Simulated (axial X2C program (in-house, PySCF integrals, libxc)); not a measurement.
## Run report: BhBr, relativistic diatomic calculation

BhBr, single determinant with M_S = 2 and |Λ| = 0. Computed at this level: r2SCAN, spin-free X2C-1e, Bh dyall-cv3z, Br dyall-cv3z (cores contracted) (axial X2C program (in-house, PySCF integrals, libxc)).

The input:
```
{"zs": [107, 35], "q": 0, "bas": ["dyall-cv3z", "dyall-cv3z"], "levels": ["PBE0", "HF", "B97-3", "PW91", "r2SCAN"], "cc": true, "r0": 2.55, "thr": -2.0, "nmax": 140}
```

The line is the task of a batch: nuclear charges, charge, bases, the levels to run, a first guess of the distance and further settings. This report covers r2SCAN without spin-orbit coupling. The log is that of the reference distance 2.445 Å.

Hardware: 2 threads of Intel Xeon @ 2.90GHz (Ice Lake), 10 GiB of memory available, shared host.

Launched within a batch (the task file carries these settings):
```bash
python <driver script> task.json out
```

The program's output:
```
spin-free X2C-1e  r2SCAN
basis functions 323  fitting functions 1517  grid points 5801
iter        total energy     max residual
   1     -44170.632565576     6.03e-01
   2     -44170.639032412     4.96e-03
   3     -44170.638877162     5.73e-03
   4     -44170.639232472     9.46e-04
   5     -44170.639230640     7.97e-04
   6     -44170.639249871     2.59e-04
   7     -44170.639251570     6.19e-05
   8     -44170.639251676     2.37e-05
   9     -44170.639251698     7.28e-06
  10     -44170.639251704     3.01e-06
  11     -44170.639251706     1.79e-06
  12     -44170.639251706     5.69e-07
converged
one-electron -61298.21273651  Coulomb 17062.48642246  exact exchange 0.00000000  xc functional -745.45226481  nuclear repulsion 810.53932716
```

The points of the curve:

```
R (Å)    E (hartree)  dipole (D; origin at the first atom, positive when the second is positive)  highest filled (eV)  lowest empty (eV)
2.127  −44170.603641                                                                       −0.56                −5.16              −3.13
2.225  −44170.625962                                                                       −0.83                −5.36              −3.43
2.298  −44170.634760                                                                       −1.05                −5.43              −3.66
2.372  −44170.638750                                                                       −1.29                −5.50              −3.89
2.445  −44170.639252                                                                       −1.54                −5.59              −4.11
2.531  −44170.636763                                                                       −1.84                −5.70              −4.36
2.616  −44170.632057                                                                       −2.15                −5.80              −4.59
2.726  −44170.624133                                                                       −2.56                −5.94              −4.85
2.861  −44170.613205                                                                       −3.03                −6.10              −5.12
3.056  −44170.597513                                                                       −3.63                −6.30              −5.41
3.325  −44170.579689                                                                       −4.10                −6.51              −5.67
3.667  −44170.564664                                                                       −4.12                −6.57              −5.89
```

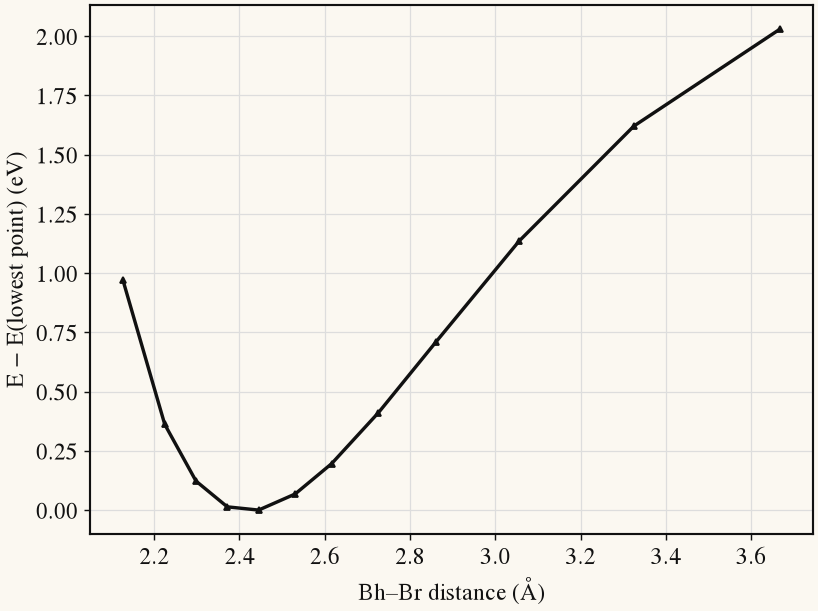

**Figure 1.** Energy at 12 bond lengths, for one set of occupations held fixed; the line joins the points. A polynomial of degree 6 through 9 points gives rₑ = 2.420 Å, ωₑ = 249.7 cm⁻¹, ωₑxₑ = 0.65 cm⁻¹ and Bₑ = 0.04712 cm⁻¹. The minimum lies 2.64 eV below Bh + Br, each computed as one determinant at the same level.

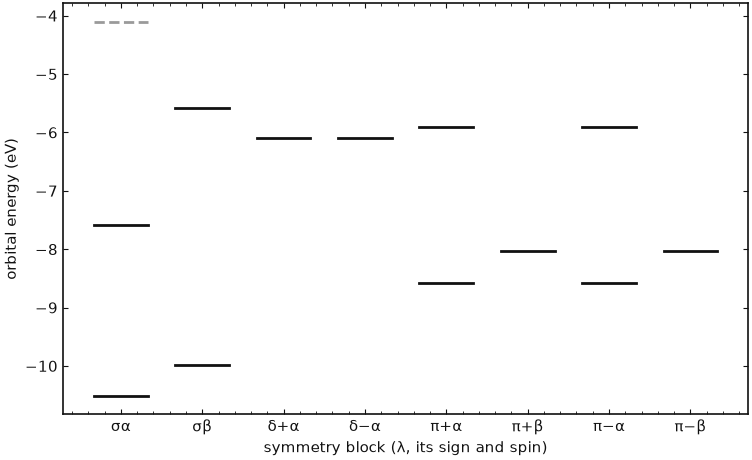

**Figure 2.** Orbital energies near the frontier at 2.44 Å, filled (solid) and empty (dashed); a label such as π−α means λ = −1 and α spin. The highest filled orbital (σβ; 67 % Bh s, 21 % Bh d) lies at −5.59 eV, the lowest empty one (σα; 45 % Bh d, 25 % Bh p) at −4.11 eV.

Results in brief:

- outcome: converged
- bond length rₑ: 2.420 Å
- ωₑ: 249.7 cm⁻¹
- energy at the minimum: −44170.63941 hartree
- depth below the fragments: 2.64 eV
- largest ⟨S²⟩ along the curve: 6.64
- wall time: 21 s (CPU time 42 s)
